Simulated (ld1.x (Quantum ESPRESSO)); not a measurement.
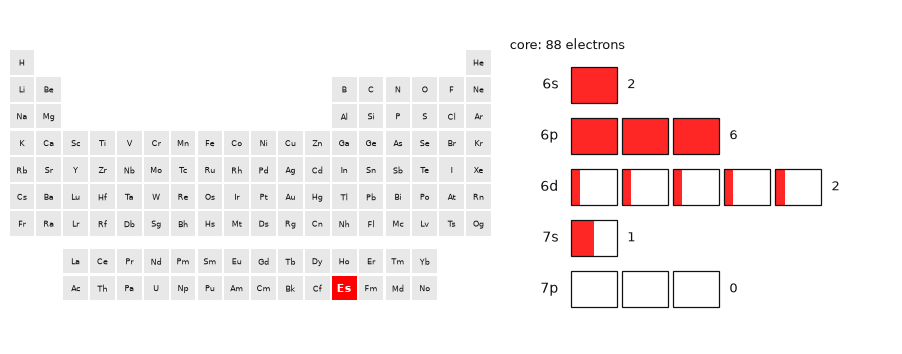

Left, the place of einsteinium in the periodic table; right, the valence shells of the reference configuration: a box for each of the 2l + 1 orbitals, shaded by the share of the shell that is filled, with the electron count at the right. The shells are those of the unaltered input.

## Es: pseudopotential generation

- system: einsteinium (Es, Z = 99), core [Xe] 4f14 5d10 5f10, reference valence 6s2 6p6 6d2 7s1 7p0, valence charge 11. (This line and the method describe the unaltered input from which the odd one was made.)
- method: TM potential, LDA (PZ), fully relativistic, made with ld1.x (Quantum ESPRESSO) 7.5

### Input file
```
 &input
   title='Es', zed=99., rel=2, dft='PZ', iswitch=3,
   config='[Rn] 5f10 6d2 7s1 7p0', rel_dist='average',
   nld=5, rlderiv=2.60, eminld=-7.0, emaxld=5.0, deld=0.02
 /
 &inputp
   pseudotype=2, zval=30.0, tm=.true., lloc=2,
   nlcc=.true.,
   file_pseudopw='Es.UPF', file_wfcaegen='ae.wfc', file_wfcncgen='nc.wfc', file_beta='beta', file_chi='chi'
 /
3
6S  1  0   2.00   0.00  1.20  1.20  0.0
6P  2  1   6.00   0.00  1.55  1.55  0.0
6D  3  2   2.00   0.00  2.40  2.40  0.0
 &test
   configts(1)='6s2 6p6 6d2 7s1 7p0'
 /
```

Hardware: 1 CPU thread, shared host.

Command:
```bash
ld1.x < Es.in > Es.out
```

### Output
```
     Program LD1 v.7.5

 %%%%%%%%%%%%%%%%%%%%%%%%%%%%%%%%%%%%%%%%%%%%%%%%%%%%%%%%%%%%%%%%%%%%%%%%%%%%%%
     Error in routine ld1_readin (1):
     supplied ( 30.00) and calculated ( 11.00) valence charge do not match
 %%%%%%%%%%%%%%%%%%%%%%%%%%%%%%%%%%%%%%%%%%%%%%%%%%%%%%%%%%%%%%%%%%%%%%%%%%%%%%

     stopping ...
```

### What the run reported

- outcome: refused by the program

### What went wrong

The input is odd on purpose: valence charge typed as zval=30.0. The generator stopped with the message “ld1_readin: supplied ( 30.00) and calculated ( 11.00) valence charge do not match”. The open f shell is frozen into the core, so the potential fits one valence alone and carries no f magnetism.

The calculation behind this lasted 0.01 s of wall time on one thread (processor not recorded).
